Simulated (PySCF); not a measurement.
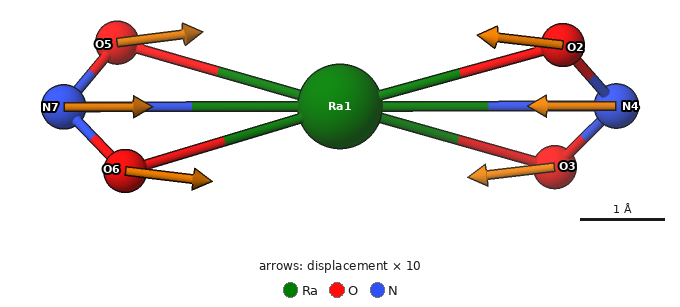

This is a relaxation of RaN2O4. The starting structure is drawn; orange arrows show the displacements, 10 times their true length. The two geometries are superimposed by the best rigid fit.

Style: ball-and-stick. Shown face on.

Theory: RKS BP86, Ra CRENBL with ECP78, O def2-SVP, N def2-SVP; non-relativistic Hamiltonian with scalar-relativistic core potentials; density fitting (PySCF).

The input:
```
mol = gto.M(atom='''
Ra    -0.00000     0.00000    -0.00000
O      0.74950     0.74950     2.62400
O     -0.74950    -0.74950     2.62400
N     -0.00000     0.00000     3.31400
O      0.74950    -0.74950    -2.62400
O     -0.74950     0.74950    -2.62400
N      0.00000    -0.00000    -3.31400''',
    basis={'Ra': 'CRENBL', 'O': 'def2-SVP', 'N': 'def2-SVP'},
    ecp={'Ra': 'CRENBL'},
    charge=0, spin=0)
mf = dft.RKS(mol, xc='B88,P86')
mf.grids.atom_grid = (50, 194)  # f atoms: at least (60, 302), unpruned
mf = mf.density_fit()  # Ra AutoAux, O def2-universal-JKFIT, N def2-universal-JKFIT
mf.conv_tol = 1e-08; mf.max_cycle = 55
mf.kernel(dm0)
# quasi-Newton relaxation in Cartesian coordinates to a largest gradient under 0.00045 Eh/bohr, steps kept in the point group
```

Launched with:
```bash
OMP_NUM_THREADS=2 python run.py
```

What happened in the run?

The largest moves after the best rigid fit, 0.11 Å, are those of N4 and N7. By element the largest moves are N 0.11 Å, O 0.11 Å. Ra stays in place. Some distances before and after: Ra1–N4 3.314 → 3.206 Å, Ra1–O2 2.830 → 2.740 Å, O2–N4 1.265 → 1.278 Å. Among the angles between lasting bonds that change: O2–Ra1–O3 44.0° → 46.3°. After 4 geometry steps the energy has fallen by 9.86 kJ/mol. The largest force component goes from 0.55 to 0.0044 eV/Å.

The PySCF run behind this (7 atoms in its input) took 19 s of wall time on 2 threads of Arm Neoverse V2. The host was shared with other jobs.
